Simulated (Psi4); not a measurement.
# Single-point calculation, with input and output: AlSbH2F

The run: single-point calculation of AlSbH2F, multiplicity 2. Method and program: TPSSh/def2-SVP, UKS, dispersion D3(BJ), core potentials def2 (Psi4 1.11).

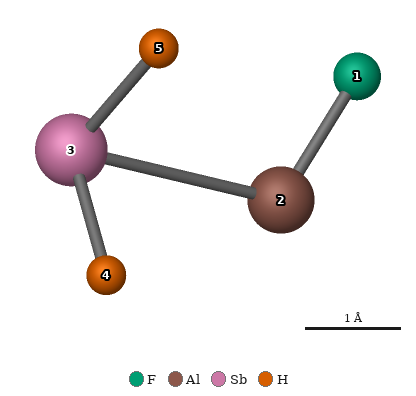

**Figure 1.** The input geometry (ball-and-stick view, seen at a tilt; atoms are numbered from 1 in the order of the input). Sticks mark near contacts. Bond lengths as drawn: Al–F 1.65 Å, Al–Sb 2.64 Å and H–Sb 1.71 Å.

### Summary

```csv
quantity,value
outcome,converged
total energy,−583.537052 hartree
dispersion energy,−0.004747 hartree
basis functions,68
⟨S²⟩,0.755
dipole moment,1.25 D
hardware,"1 thread of Intel Xeon @ 2.50GHz (Skylake/Cascade Lake), 176 GiB of memory available, shared host"
wall time,19 s
peak memory,0.65 GiB
```

### The input (alfh2sb.in)
```
memory 1600 MB

molecule {
  0 2
  F     -1.114600    -1.632400     1.262300
  Al    -0.336100    -1.039300    -0.069800
  Sb     1.279900     1.003700     0.334800
  H      0.842100     1.592000    -1.209900
  H     -0.034400     1.812900     1.068100
  symmetry c1
}

set basis def2-SVP
set reference uks

E, wfn = energy('tpssh-d3(bj)', return_wfn=True)
print_variables()
```

Launched with:
```bash
psi4 alfh2sb.in alfh2sb.out -n 1
```

### What the program printed
```
Psi4 1.11 release

   => Loading Basis Set <=

    Name: DEF2-SVP
    Role: ORBITAL
    Keyword: BASIS

    !!!  WARNING: ECP capability is in beta. Please check occupations closely.  !!!

   => TPSSH-D3(BJ): Empirical Dispersion <=

        s6 =       1.000000
        s8 =       2.238200
        a1 =       0.452900
        a2 =       4.655000

         ---------------------------------------------------------
                                   SCF
                              UKS Reference
                        1 Threads,   1525 MiB Core
         ---------------------------------------------------------

  ==> Geometry <==

    Molecular point group: c1
    Full point group: C1

    Geometry (in Angstrom), charge = 0, multiplicity = 2:

       Center              X                  Y                   Z               Mass
    ------------   -----------------  -----------------  -----------------  -----------------
         F           -1.856548705588    -2.021553494787     0.892647661377    18.998403162730
         AL          -1.078048705588    -1.428453494787    -0.439452338623    26.981538530000
         SB           0.537951294412     0.614546505213    -0.034852338623   120.903812000000
         H            0.100151294412     1.202846505213    -1.579552338623     1.007825032230
         H           -0.776348705588     1.423746505213     0.698447661377     1.007825032230

  Running in c1 symmetry.

  Rotational constants: A =      0.70996  B =      0.05320  C =      0.05032 [cm^-1]
  Rotational constants: A =  21283.92340  B =   1594.86384  C =   1508.63771 [MHz]
  Nuclear repulsion =  148.521828125425372

  Charge       = 0
  Multiplicity = 2
  Electrons    = 47
  Nalpha       = 24
  Nbeta        = 23

  ==> Algorithm <==

  SCF Algorithm Type is DF.
  DIIS enabled.
  MOM disabled.
  Fractional occupation disabled.
  Guess Type is SAD.
  Energy threshold   = 1.00e-06
  Density threshold  = 1.00e-06
  Integral threshold = 1.00e-12

  ==> Primary Basis <==

  Basis Set: DEF2-SVP
    Blend: DEF2-SVP
    Number of shells: 30
    Number of basis functions: 68
    Number of Cartesian functions: 72
    Spherical Harmonics?: true
    Max angular momentum: 2

  Core potential: DEF2-SVP
    Number of shells: 4
    Number of ECP primitives: 18
    Number of ECP core electrons: 28
    Max angular momentum: 3

  ==> DFT Potential <==

   => LibXC <=

    Version 7.1.2

   => Composite Functional: TPSSH-D3BJ2B <=

    TPSSh-d3bj2b Hyb-GGA Exchange-Correlation Functional

    Deriv               =              1
    GGA                 =           TRUE
    Meta                =           TRUE

    Exchange Hybrid     =           TRUE
    MP2 Hybrid          =          FALSE

   => Exchange Functionals <=

    0.9000   Tao, Perdew, Staroverov & Scuseria

   => Exact (HF) Exchange <=

    0.1000               HF

   => Correlation Functionals <=

    1.0000   Tao, Perdew, Staroverov & Scuseria

   => LibXC Density Thresholds  <==

    XC_HYB_MGGA_XC_TPSSH:  1.00E-15

   => Molecular Quadrature <=

    Radial Scheme          =       TREUTLER
    Pruning Scheme         =           NONE
    Nuclear Scheme         =       TREUTLER

    Blocking Scheme        =         OCTREE
    BS radius alpha        =              1
    Pruning alpha          =              1
    Radial Points          =             75
    Spherical Points       =            302
    Total Points           =         108221
    Total Blocks           =            887
    Max Points             =            256
    Max Functions          =             67
    Weights Tolerance      =       1.00E-15

   => Loading Basis Set <=

    Name: (DEF2-SVP AUX)
    Role: JKFIT
    Keyword: DF_BASIS_SCF

  ==> Integral Setup <==

  DFHelper Memory: AOs need 0.018 GiB; user supplied 0.706 GiB.
  SCF_SUBTYPE=INCORE selected. In-core MEM_DF algorithm will be used.
  Using in-core AOs.

  ==> MemDFJK: Density-Fitted J/K Matrices <==

    J tasked:                   Yes
    K tasked:                   Yes
    wK tasked:                   No
    Memory [MiB]:               723
    Algorithm:                 Core
    Schwarz Cutoff:           1E-12
    Mask sparsity (%):       3.6765
    Fitting Condition:        1E-10

   => Auxiliary Basis Set <=

  Basis Set: (DEF2-SVP AUX)
    Blend: DEF2-UNIVERSAL-JKFIT
    Number of shells: 121
    Number of basis functions: 459
    Number of Cartesian functions: 597
    Spherical Harmonics?: true
    Max angular momentum: 5

  Cached 100.0% of DFT collocation blocks in 0.411 [GiB].

  Minimum eigenvalue in the overlap matrix is 1.1866900856E-02.
  Reciprocal condition number of the overlap matrix is 2.8356135057E-03.
    Using symmetric orthogonalization.

  ==> Pre-Iterations <==

  SCF Guess: Superposition of Atomic Densities via on-the-fly atomic UHF (no occupation information).

   -------------------------
    Irrep   Nso     Nmo
   -------------------------
     A         68      68
   -------------------------
    Total      68      68
   -------------------------

  ==> Iterations <==

                           Total Energy        Delta E     RMS |[F,P]|

   @DF-UKS iter SAD:  -581.54939223186295   -5.81549e+02   0.00000e+00
   @DF-UKS iter   1:  -583.34660412289384   -1.79721e+00   8.88877e-03 DIIS/ADIIS
   @DF-UKS iter   2:  -583.05586212420280    2.90742e-01   1.58142e-02 DIIS/ADIIS
   @DF-UKS iter   3:  -583.51979287568179   -4.63931e-01   2.65637e-03 DIIS/ADIIS
   @DF-UKS iter   4:  -583.53557726432382   -1.57844e-02   7.22414e-04 DIIS/ADIIS
   @DF-UKS iter   5:  -583.53677025113814   -1.19299e-03   2.37335e-04 DIIS/ADIIS
   @DF-UKS iter   6:  -583.53703434736235   -2.64096e-04   5.98953e-05 DIIS
   @DF-UKS iter   7:  -583.53705164842984   -1.73011e-05   1.18566e-05 DIIS
   @DF-UKS iter   8:  -583.53705220513302   -5.56703e-07   4.51547e-06 DIIS
   @DF-UKS iter   9:  -583.53705227763476   -7.25017e-08   1.56019e-06 DIIS
   @DF-UKS iter  10:  -583.53705229024035   -1.26056e-08   3.39155e-07 DIIS
  Energy and wave function converged.

  ==> Post-Iterations <==

   Electrons on quadrature grid:
      Nalpha   =   23.9999824802 ; deviation = -1.752e-05
      Nbeta    =   22.9999812414 ; deviation = -1.876e-05
      Ntotal   =   46.9999637216 ; deviation = -3.628e-05

   @Spin Contamination Metric:   5.229066955E-03
   @S^2 Expected:                7.500000000E-01
   @S^2 Observed:                7.552290670E-01
   @S   Expected:                5.000000000E-01
   @S   Observed:                5.000000000E-01

    Orbital Energies [Eh]
    ---------------------

    Alpha Occupied:

       1A    -55.934568     2A    -24.568415     3A     -5.634627
       4A     -4.109147     5A     -3.875832     6A     -3.874137
       7A     -3.871517     8A     -2.657839     9A     -2.655130
      10A     -2.653053    11A     -1.256309    12A     -1.255953
      13A     -1.254159    14A     -1.252086    15A     -1.251021
      16A     -1.092362    17A     -0.564919    18A     -0.430941
      19A     -0.379003    20A     -0.376725    21A     -0.341447
      22A     -0.309904    23A     -0.275295    24A     -0.186658

    Alpha Virtual:

      25A     -0.071954    26A     -0.028152    27A      0.001170
      28A      0.021675    29A      0.031499    30A      0.137844
      31A      0.217952    32A      0.253339    33A      0.257018
      34A      0.277477    35A      0.294881    36A      0.302613
      37A      0.307788    38A      0.326272    39A      0.366415
      40A      0.400409    41A      0.416782    42A      0.446444
      43A      0.458694    44A      0.511898    45A      0.538868
      46A      0.610017    47A      0.682621    48A      0.762667
      49A      0.808507    50A      1.254375    51A      1.258832
      52A      1.286010    53A      1.411271    54A      1.488626
      55A      1.588246    56A      1.627056    57A      1.701296
      58A      1.878132    59A      1.892398    60A      3.086582
      61A      3.087255    62A      3.152881    63A      3.161175
      64A      3.440142    65A     18.311786    66A     18.395609
      67A     18.473988    68A     54.574298

    Beta Occupied:

       1A    -55.932552     2A    -24.566978     3A     -5.633748
       4A     -4.106167     5A     -3.875502     6A     -3.872836
       7A     -3.870590     8A     -2.655667     9A     -2.651362
      10A     -2.649784    11A     -1.255701    12A     -1.254553
      13A     -1.252406    14A     -1.250540    15A     -1.249292
      16A     -1.089500    17A     -0.557206    18A     -0.425261
      19A     -0.375949    20A     -0.373535    21A     -0.339705
      22A     -0.300104    23A     -0.261231

    Beta Virtual:

      24A     -0.114430    25A     -0.052366    26A     -0.024449
      27A      0.007988    28A      0.031545    29A      0.050552
      30A      0.153745    31A      0.230820    32A      0.257213
      33A      0.263717    34A      0.289835    35A      0.301784
      36A      0.310058    37A      0.320352    38A      0.340847
      39A      0.386827    40A      0.408286    41A      0.422721
      42A      0.466341    43A      0.474957    44A      0.529066
      45A      0.552934    46A      0.619643    47A      0.695083
      48A      0.770825    49A      0.818046    50A      1.256019
      51A      1.260365    52A      1.290977    53A      1.411690
      54A      1.490456    55A      1.590067    56A      1.628222
      57A      1.705170    58A      1.879839    59A      1.894264
      60A      3.088502    61A      3.089123    62A      3.155030
      63A      3.165319    64A      3.443922    65A     18.315079
      66A     18.396445    67A     18.474968    68A     54.574778

    Final Occupation by Irrep:
              A
    DOCC [    23 ]
    SOCC [     1 ]
    NA   [    24 ]
    NB   [    23 ]

  @DF-UKS Final Energy:  -583.53705229024035

   => Energetics <=

    Nuclear Repulsion Energy =            148.5218281254253725
    One-Electron Energy =               -1193.9533993954487414
    Two-Electron Energy =                 506.3641312562277790
    DFT Exchange-Correlation Energy =     -44.4648656418326880
    Empirical Dispersion Energy =          -0.0047466346120589
    VV10 Nonlocal Energy =                  0.0000000000000000
    Total Energy =                       -583.5370522902403536

  UHF NO Occupations:
  HONO-2 :   22  A 1.9998643
  HONO-1 :   23  A 1.9976998
  HONO-0 :   24  A 1.0000000
  LUNO+0 :   25  A 0.0023002
  LUNO+1 :   26  A 0.0001357
  LUNO+2 :   27  A 0.0000977
  LUNO+3 :   28  A 0.0000362

Computation Completed

Properties will be evaluated at   0.000000,   0.000000,   0.000000 [a0]

Properties computed using the SCF density matrix

 Multipole Moments:

 ------------------------------------------------------------------------------------
     Multipole            Electronic (a.u.)      Nuclear  (a.u.)        Total (a.u.)
 ------------------------------------------------------------------------------------

 L = 1.  Multiply by 2.5417464519 to convert [e a0] to [Debye]
 Dipole X            :         36.2327724          -35.9556095            0.2771629
 Dipole Y            :         37.9032526          -37.7996517            0.1036009
 Dipole Z            :         -1.5967105            1.2060990           -0.3906116
 Magnitude           :                                                    0.4900304

 ------------------------------------------------------------------------------------

	total time  =         16 seconds =       0.27 minutes

  Variable Map:
  ----------------------------------------------------------------------------
  "CURRENT ENERGY"                            =>    -583.537052290240
  "CURRENT REFERENCE ENERGY"                  =>    -583.537052290240
  "DD SOLVATION ENERGY"                       =>       0.000000000000
  "DFT FUNCTIONAL TOTAL ENERGY"               =>    -583.532305655628
  "DFT TOTAL ENERGY"                          =>    -583.537052290240
  "DFT VV10 ENERGY"                           =>       0.000000000000
  "DFT XC ENERGY"                             =>     -44.464865641833
  "DISPERSION CORRECTION ENERGY"              =>      -0.004746634612
  "GRID ELECTRONS ALPHA"                      =>      23.999982480214
  "GRID ELECTRONS BETA"                       =>      22.999981241399
  "GRID ELECTRONS TOTAL"                      =>      46.999963721612
  "NUCLEAR REPULSION ENERGY"                  =>     148.521828125425
  "ONE-ELECTRON ENERGY"                       =>   -1193.953399395449
  "PCM POLARIZATION ENERGY"                   =>       0.000000000000
  "PE ENERGY"                                 =>       0.000000000000
  "SCF ITERATION ENERGY"                      =>    -583.537052290240
  "SCF ITERATIONS"                            =>      10.000000000000
  "SCF TOTAL ENERGY"                          =>    -583.537052290240
  "TPSSH-D3(BJ) DISPERSION CORRECTION ENERGY" =>      -0.004746634612
  "TWO-ELECTRON ENERGY"                       =>     506.364131256228
  "XC GRID RADIAL POINTS"                     =>      75.000000000000
  "XC GRID SPHERICAL POINTS"                  =>     302.000000000000
  "XC GRID TOTAL POINTS"                      =>  108221.000000000000

  Array Variable Map:
  ----------------------------------------------------------------------------
  "CURRENT DIPOLE"                            =>       0.277162866718 ... -0.390611576792 1 by 3
  "SCF DIPOLE"                                =>       0.277162866718 ... -0.390611576792 1 by 3
  "SCF TOTAL ENERGIES"                        =>    -581.549392231863 ... -583.537052290240 1 by 11

    Psi4 run time: 0:00:16.39
```
